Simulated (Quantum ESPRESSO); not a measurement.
## KZnF3 (Pm-3m): the K K absorption edge

What does one-electron theory with a core hole give for the K K edge of KZnF3 (Pm-3m)?

Method: X-ray absorption near-edge structure, plane-wave PAW PBE, one-electron final states by a Lanczos continued fraction, in Quantum ESPRESSO 7.5.

## (1) Starting point

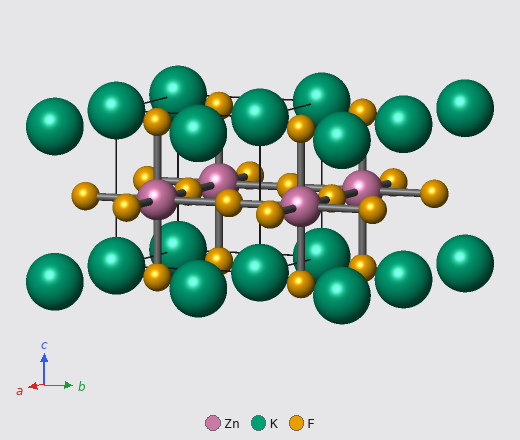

Start, viewed slightly off an axis; zinc pink, potassium teal, fluorine orange. 2×2×1 cells are drawn. Some periodic images of atoms are drawn too.

## (2) The field without a hole

A plain self-consistent run shows whether there is a gap, which decides the set-up of the core-hole run.

The PAW data sets are made with ld1.x, with reconstruction data.

scf.in reads:

```
&control
   calculation='scf', prefix='x', pseudo_dir='../pp', outdir='tmp', tprnfor=.true.
/
&system
   ibrav=0, nat=5, ntyp=3, nbnd=26
   ecutwfc=49, ecutrho=350
   occupations='smearing', smearing='mv', degauss=0.015
/
&electrons
   conv_thr=5.0e-08, electron_maxstep=120
   mixing_beta=0.5
/
ATOMIC_SPECIES
Zn 1.0 Zn.pbe-dn-kjpaw.UPF
K3 1.0 K.pbe-spn-kjpaw.UPF
F 1.0 F.pbe-n-kjpaw.UPF
CELL_PARAMETERS angstrom
  4.05000000 0.00000000 0.00000000
  0.00000000 4.05000000 0.00000000
  0.00000000 0.00000000 4.05000000
ATOMIC_POSITIONS crystal
Zn   0.50000000 0.50000000 0.50000000
K3   0.00000000 0.00000000 0.00000000
F    0.50000000 0.00000000 0.50000000
F    0.00000000 0.50000000 0.50000000
F    0.50000000 0.50000000 0.00000000
K_POINTS automatic
7 7 7 0 0 0
```

The run is started by

```sh
> OMP_NUM_THREADS=1 mpirun --oversubscribe --bind-to none -np 4 pw.x -nk 4 -in scf.in > scf.out
```

Log:

```text
     [... banner and references ...]
using ibrav=0 with symmetry is DISCOURAGED, use correct ibrav instead

     G-vector sticks info
     --------------------

     Using Slab Decomposition

     bravais-lattice index     =            0
     lattice parameter (alat)  =       7.6534  a.u.
     unit-cell volume          =     448.2927 (a.u.)^3
     number of atoms/cell      =            5
     number of atomic types    =            3
     number of electrons       =        42.00
     number of Kohn-Sham states=           26
     kinetic-energy cutoff     =      49.0000  Ry
     charge density cutoff     =     350.0000  Ry
     scf convergence threshold =      5.0E-08
     mixing beta               =       0.5000
     number of iterations used =            8  plain     mixing
     Exchange-correlation= SLA  PW   PBX  PBC
                           (   1   4   3   4   0   0   0)

     celldm(1)=   7.653391  celldm(2)=   0.000000  celldm(3)=   0.000000
     celldm(4)=   0.000000  celldm(5)=   0.000000  celldm(6)=   0.000000

     crystal axes: (cart. coord. in units of alat)
               a(1) = (   1.000000   0.000000   0.000000 )
               a(2) = (   0.000000   1.000000   0.000000 )
               a(3) = (   0.000000   0.000000   1.000000 )

     reciprocal axes: (cart. coord. in units 2 pi/alat)
               b(1) = (  1.000000  0.000000  0.000000 )
               b(2) = (  0.000000  1.000000  0.000000 )
               b(3) = (  0.000000  0.000000  1.000000 )

     PseudoPot. #1 for Zn:     Pseudo is Projector augmented-wave + core cor, Zval = 12.0

     ../pp/K.pbe-spn-kjpaw.UPF
     Pseudo is Projector augmented-wave + core cor, Zval =  9.0
     Shape of augmentation charge: PSQ
     Using radial grid of 1165 points,  6 beta functions with:
                l(1) =   0
                l(2) =   0
                l(3) =   1
                l(4) =   1
                l(5) =   2
                l(6) =   2
     Q(r) pseudized with 0 coefficients

     ../pp/F.pbe-n-kjpaw.UPF
     Pseudo is Projector augmented-wave + core cor, Zval =  7.0
     Shape of augmentation charge: PSQ
     Using radial grid of 1105 points,  4 beta functions with:
                l(1) =   0
                l(2) =   0
                l(3) =   1
                l(4) =   1
     Q(r) pseudized with 0 coefficients

     atomic species   valence    mass     pseudopotential
     Zn               12.00     1.00000     Zn( 1.00)
     K3                9.00     1.00000     K ( 1.00)
     F                 7.00     1.00000     F ( 1.00)

     48 Sym. Ops., with inversion, found

   Cartesian axes

     site n.     atom                  positions (alat units)
         1        Zn     tau(   1) = (   0.5000000   0.5000000   0.5000000  )
         2        K3     tau(   2) = (   0.0000000   0.0000000   0.0000000  )
         3        F      tau(   3) = (   0.5000000   0.0000000   0.5000000  )
         4        F      tau(   4) = (   0.0000000   0.5000000   0.5000000  )
         5        F      tau(   5) = (   0.5000000   0.5000000   0.0000000  )

     number of k points=    20  Marzari-Vanderbilt smearing, width (Ry)=  0.0150
                       cart. coord. in units 2pi/alat
        k(    1) = (   0.0000000   0.0000000   0.0000000), wk =   0.0058309
        k(    2) = (   0.0000000   0.0000000   0.1428571), wk =   0.0349854
        k(    3) = (   0.0000000   0.0000000   0.2857143), wk =   0.0349854
        k(    4) = (   0.0000000   0.0000000   0.4285714), wk =   0.0349854
        k(    5) = (   0.0000000   0.1428571   0.1428571), wk =   0.0699708
[...]
k(   18) = (   0.2857143   0.2857143   0.4285714), wk =   0.1399417
        k(   19) = (   0.2857143   0.4285714   0.4285714), wk =   0.1399417
        k(   20) = (   0.4285714   0.4285714   0.4285714), wk =   0.0466472

     Dense  grid:    49509 G-vectors     FFT dimensions: (  45,  45,  45)

[...]
total energy              =    -535.13073733 Ry
     estimated scf accuracy    <       0.47155207 Ry

     iteration #  2     ecut=    49.00 Ry     beta= 0.50
     Davidson diagonalization with overlap
     ethr =  1.12E-03,  avg # of iterations =  2.2

     total energy              =    -535.26888354 Ry
     estimated scf accuracy    <       0.08650172 Ry

     iteration #  3     ecut=    49.00 Ry     beta= 0.50
     Davidson diagonalization with overlap
     ethr =  2.06E-04,  avg # of iterations =  5.2

     total energy              =    -535.28331175 Ry
     estimated scf accuracy    <       0.00487636 Ry

     iteration #  4     ecut=    49.00 Ry     beta= 0.50
     Davidson diagonalization with overlap
     ethr =  1.16E-05,  avg # of iterations =  5.8

     total energy              =    -535.28384878 Ry
     estimated scf accuracy    <       0.00058578 Ry

     iteration #  5     ecut=    49.00 Ry     beta= 0.50
     Davidson diagonalization with overlap
     ethr =  1.39E-06,  avg # of iterations =  4.0

     total energy              =    -535.28391852 Ry
     estimated scf accuracy    <       0.00002941 Ry

     iteration #  6     ecut=    49.00 Ry     beta= 0.50
     Davidson diagonalization with overlap
     ethr =  7.00E-08,  avg # of iterations =  2.2

     total energy              =    -535.28392873 Ry
     estimated scf accuracy    <       0.00000386 Ry

     iteration #  7     ecut=    49.00 Ry     beta= 0.50
     Davidson diagonalization with overlap
     ethr =  9.18E-09,  avg # of iterations =  2.1

     total energy              =    -535.28392988 Ry
     estimated scf accuracy    <       0.00000014 Ry

     iteration #  8     ecut=    49.00 Ry     beta= 0.50
     Davidson diagonalization with overlap
     ethr =  3.32E-10,  avg # of iterations =  4.2

     End of self-consistent calculation

          k = 0.0000 0.0000 0.0000 (  2553 PWs)   bands (ev):

   -22.7805 -17.3085 -16.6814 -16.6814  -6.2672  -6.2672  -6.2672   0.1524
     0.1524   0.1524   0.9194   0.9194   0.9194   1.2638   1.2638   2.2372
     2.2372   2.2372   2.4469   2.4469   2.4469   8.1048  13.0100  13.0100
    13.7217  15.3003

          k = 0.0000 0.0000 0.1429 (  2585 PWs)   bands (ev):

   -22.7763 -17.2843 -16.7038 -16.6802  -6.2669  -6.2588  -6.2588  -0.2356
     0.1635   0.1635   0.8439   0.8439   0.9202   1.2637   1.4685   2.1958
[...]
13.9162  15.3130

          k = 0.0000 0.0000 0.2857 (  2609 PWs)   bands (ev):

[...]
14.6932  15.3364

          k = 0.0000 0.0000 0.4286 (  2601 PWs)   bands (ev):

[...]
15.3504  15.3504

          k = 0.0000 0.1429 0.1429 (  2602 PWs)   bands (ev):

[...]
14.0597  15.3494

[...]
k = 0.2857 0.2857 0.4286 (  2576 PWs)   bands (ev):

[...]
15.3236  15.6511

          k = 0.2857 0.4286 0.4286 (  2581 PWs)   bands (ev):

[...]
15.1112  15.3632

          k = 0.4286 0.4286 0.4286 (  2563 PWs)   bands (ev):

   -22.7331 -16.8587 -16.8228 -16.8228  -6.4127  -6.4127  -6.3955  -1.8670
    -0.9311  -0.9311  -0.0009   0.0301   0.0301   2.3835   2.4113   2.4113
     2.7473   2.7473   2.7823   4.1923   4.1923  12.5745  12.9378  12.9378
    14.7151  16.2949

     the Fermi energy is     6.1979 ev

!    total energy              =    -535.28392995 Ry
     total all-electron energy =     -5396.157824 Ry
     estimated scf accuracy    <       0.00000002 Ry
     smearing contrib. (-TS)   =       0.00000000 Ry
     internal energy E=F+TS    =    -535.28392995 Ry

     The total energy is F=E-TS. E is the sum of the following terms:
     one-electron contribution =    -160.84593975 Ry
     hartree contribution      =     115.53263697 Ry
     xc contribution           =     -87.62476542 Ry
     ewald contribution        =    -218.00757669 Ry
     one-center paw contrib.   =    -184.33828506 Ry

     convergence has been achieved in   8 iterations

     Forces acting on atoms (cartesian axes, Ry/au):

     atom    1 type  1   force =     0.00000000    0.00000000    0.00000000
     atom    2 type  2   force =     0.00000000    0.00000000    0.00000000
     atom    3 type  3   force =     0.00000000    0.00000000    0.00000000
     atom    4 type  3   force =     0.00000000    0.00000000    0.00000000
     atom    5 type  3   force =     0.00000000    0.00000000    0.00000000

     Total force =     0.000000     Total SCF correction =     0.000000

     XML data file, charge density, pseudopotentials, collected wavefunctions

=------------------------------------------------------------------------------=
   JOB DONE.
=------------------------------------------------------------------------------=
```

It took 9.4 s on 4 MPI ranks of Intel Xeon 6975P-C (Granite Rapids), shared host; peak memory 0.12 GiB; 35 s of CPU time.

Absorbing atoms carry a label of their own (element plus a letter or digit), as the spectrum program needs them as separate species.

The mesh shows a gap of 3.90 eV, so the hole is first treated in a charged cell, without the excited electron.

## (3) Spectrum without a core hole, K atom 2

This cheap baseline ignores the attraction of the hole: it shows the absorber's empty states as they are in the ground state.

The absorber has 12 F at 2.86 Å (cuboctahedral, site symmetry m-3m).

xspectra.in reads:

```
&input_xspectra
   calculation='xanes_dipole', edge='K'
   prefix='x', outdir='tmp', xiabs=2, xe0=6.1535
   xonly_plot=.false., x_save_file='xanes.sav'
   xniter=3000, xcheck_conv=20, xerror=0.005
   xcoordcrys=.false., xepsilon(1)=1, xepsilon(2)=0, xepsilon(3)=0
/
&plot
   xnepoint=413, xemin=-10, xemax=45, terminator=.true., cut_occ_states=.true.
   xgamma=0.4
/
&pseudos
   filecore='../K.wfc'
/
&cut_occ
   cut_desmooth=0.1, cut_stepl=0.05, cut_stepu=0.05, cut_ierror=1e-5
/
6 6 6 0 0 0
```

The run is started by

```sh
> OMP_NUM_THREADS=1 mpirun --oversubscribe --bind-to none -np 4 xspectra.x -nk 4 -in xspectra.in > xspectra.out
```

Log:

```text
     [... banner and references ...]
Reading input_file

     calculation: xanes_dipole

     xepsilon  [cartesian coordinates]:   1.000000   0.000000   0.000000

     xonly_plot: FALSE
        => complete calculation: Lanczos + spectrum plot

     filecore (core-wavefunction file): ../K.wfc

     main plot parameters:
        cut_occ_states: TRUE
        gamma_mode:  constant
        -> using xgamma [eV]:  0.40
        xemin [eV]: -10.00
        xemax [eV]:  45.00
        xnepoint:  413
        xe0 [eV]:   6.153500 (energy zero read in input file)

[...]
Results of STEP 1 successfully written in x_save_file
     x_save_file name:
     ->  xanes.sav
     x_save_file version:  2

     ... End STEP 1 ...

     ... Begin STEP 2 ...

     The spectrum is calculated using the following parameters:
        xe0 [eV]:    6.1535
        the occupied states are elimintate from the spectrum
        xemin [eV]: -10.00
        xemax [eV]:  45.00
        xnepoint:  413
        constant broadening parameter [eV]:    0.400
        Core level energy [eV]:  -3608.
         (from electron binding energy of neutral atoms in X-ray data booklet)

     Cross-section successfully written in xanes.dat

     ... End STEP 2 ...

                                END JOB XSpectra
```

The job ended after 18 s (4 MPI ranks; peak memory 0.11 GiB).

The K K spectrum, K atom 2, no core hole (energy from the lowest empty level; intensity scaled to a mean of 1 over the first 20 eV; the points at xe0, where the cut of filled states can leave a spike, are interpolated):

```
E (eV)  intensity
  -2.0       0.02
  -0.5       0.03
   1.0       0.07
   2.5       0.20
   4.0       0.23
   5.5       0.62
   7.0       0.82
   8.5       1.15
  10.0       1.38
  11.5       2.91
  13.0       2.74
  14.5       0.69
  16.0       0.42
  17.5       0.99
  19.0       1.17
  20.5       0.65
  22.0       0.65
  23.5       0.80
  25.0       1.20
  26.5       0.89
  28.0       0.61
  29.5       0.47
  31.0       0.54
```

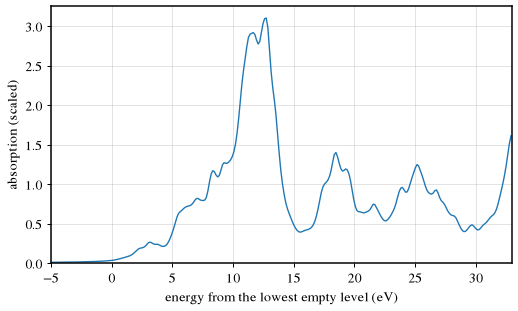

The K K edge, K atom 2, no core hole: main maxima at 11.7, 12.7 and 18.5 eV.

Main maxima below 30 eV (height): 8.3 eV (1.17), 11.7 eV (2.92), 12.7 eV (3.11), 18.5 eV (1.40), 21.6 eV (0.75) and 25.2 eV (1.25). A K edge sees empty p states on the absorber.

## (4) Another broadening

The final state's lifetime shortens with energy, so measured features broaden above the edge; the saved Lanczos coefficients are redrawn with a width that grows.

xspectra_plot.in reads:

```
&input_xspectra
   calculation='xanes_dipole', edge='K'
   prefix='x', outdir='tmp', xiabs=2, xe0=6.1535
   xonly_plot=.true., x_save_file='xanes.sav'
   xniter=3000, xcheck_conv=20, xerror=0.005
   xcoordcrys=.false., xepsilon(1)=1, xepsilon(2)=0, xepsilon(3)=0
/
&plot
   xnepoint=413, xemin=-10, xemax=45, terminator=.true., cut_occ_states=.true.
   gamma_mode='variable', gamma_energy(1)=4, gamma_energy(2)=25, gamma_value(1)=0.37, gamma_value(2)=2.5
/
&pseudos
   filecore='../K.wfc'
/
&cut_occ
   cut_desmooth=0.1, cut_stepl=0.05, cut_stepu=0.05, cut_ierror=1e-5
/
6 6 6 0 0 0
```

The run is started by

```sh
> OMP_NUM_THREADS=1 xspectra.x -in xspectra_plot.in > xspectra_plot.out
```

Log:

```text
     [... banner and references ...]
Reading input_file
     -------------------------------------------------------------------------

     calculation: xanes_dipole

     xonly_plot: TRUE
        => only the spectrum plot

     main plot parameters:
        cut_occ_states: TRUE
        gamma_mode:  variable
        -> first, constant up to point ( 4.00, 0.37) [eV]
        -> then, linear up to point (25.00, 2.50) [eV]
        -> finally, constant up to xemax
        xemin [eV]: -10.00
        xemax [eV]:  45.00
        xnepoint:  413
[...]
xemin [eV]: -10.00
        xemax [eV]:  45.00
        xnepoint:  413
        energy-dependent broadening parameter:
         -> first, constant up to point ( 4.00, 0.37) [eV]
         -> then, linear up to point (25.00, 2.50) [eV]
         -> finally, constant up to xemax
        Core level energy [eV]:  -3608.
         (from electron binding energy of neutral atoms in X-ray data booklet)

     Cross-section successfully written in xanes.dat

     -------------------------------------------------------------------------
                                END JOB XSpectra
     -------------------------------------------------------------------------
[key lines of the parts left out:]
Fermi level [eV]:   4.2022
```

Run time: 3 s. Hardware: 1 MPI rank; peak memory 0.05 GiB.

With a Lorentzian half width 0.37 eV up to 4 eV, rising linearly to 2.5 eV at 25 eV (counted from xe0, 2.0 eV below the zero used here), the maxima are 11.8 eV (2.26), 18.5 eV (1.03) and 25.2 eV (0.94).

## (5) Reference energy of the supercell

The photon energy needs a difference of total energies, so the cell and mesh of the coming hole run are first run without a hole.

scf.in reads:

```
&control
   calculation='scf', prefix='x', pseudo_dir='../pp', outdir='tmp', tprnfor=.true.
/
&system
   ibrav=0, nat=10, ntyp=3, nbnd=46
   ecutwfc=49, ecutrho=350
   occupations='fixed'
/
&electrons
   conv_thr=1.0e-07, electron_maxstep=120
   mixing_beta=0.5
/
ATOMIC_SPECIES
Zn 1.0 Zn.pbe-dn-kjpaw.UPF
K 1.0 K.pbe-spn-kjpaw.UPF
F 1.0 F.pbe-n-kjpaw.UPF
CELL_PARAMETERS angstrom
  4.05000000 0.00000000 4.05000000
  0.00000000 4.05000000 4.05000000
  -4.05000000 0.00000000 4.05000000
ATOMIC_POSITIONS crystal
Zn   0.25000000 0.50000000 0.75000000
Zn   0.75000000 0.50000000 0.25000000
K    0.00000000 0.00000000 0.00000000
K    0.50000000 0.00000000 0.50000000
F    0.50000000 0.00000000 0.00000000
F    0.00000000 0.00000000 0.50000000
F    0.00000000 0.50000000 0.00000000
F    0.50000000 0.50000000 0.50000000
F    0.00000000 0.50000000 0.50000000
F    0.50000000 0.50000000 0.00000000
K_POINTS automatic
5 5 5 0 0 0
```

The run is started by

```sh
> OMP_NUM_THREADS=1 mpirun --oversubscribe --bind-to none -np 4 pw.x -nk 4 -in scf.in > scf.out
```

Log:

```text
     [... banner and references ...]
[banner, memory and clock lines left out]
Found identity + ( -0.5000  0.0000  0.5000) symmetry
     This is a supercell, fractional translations are disabled
     using ibrav=0 with symmetry is DISCOURAGED, use correct ibrav instead

     G-vector sticks info

     bravais-lattice index     =            0
     lattice parameter (alat)  =      10.8235  a.u.
     unit-cell volume          =     896.5854 (a.u.)^3
     number of atoms/cell      =           10
[...]
Forces acting on atoms (cartesian axes, Ry/au):

     atom    1 type  1   force =     0.00000000    0.00000000    0.00000000
     atom    2 type  1   force =     0.00000000   -0.00000000    0.00000000
     atom    3 type  2   force =     0.00000000   -0.00000000    0.00000000
[...]
atom    9 type  3   force =    -0.00000000    0.00000000   -0.00000000
     atom   10 type  3   force =    -0.00000000    0.00000000    0.00000000

     Total force =     0.000000     Total SCF correction =     0.000000

     XML data file, charge density, pseudopotentials, collected wavefunctions
[key lines of the parts left out:]
!    total energy              =   -1070.56787677 Ry
convergence has been achieved in   8 iterations
```

It took 17 s on 4 MPI ranks; peak memory 0.21 GiB.

Reference energy: -146836.935 eV with the cores included.

[end of part 1 of 4]

[Banner, clock and machine lines of the logs are left out without a mark of their own.]

[Logs are printed without paths, hosts, clocks, repeated set-up lines and the standing remarks that a program may print on its own settings, such as how far it seeks lower states.]

[Hosts, paths, dates, database ids (printed as entryN), source tags and the programs' standing remarks are cut or masked in the printed files.]

[Lists of maxima count a maximum above −3 eV only where it reaches 4 % of the highest in the window and stands out from its surroundings by 2 % of it (1.5 % where it reaches 55 %); shoulders and weaker maxima are passed over, and of the rest the first, up to two pre-edge ones and the few strongest are named.]
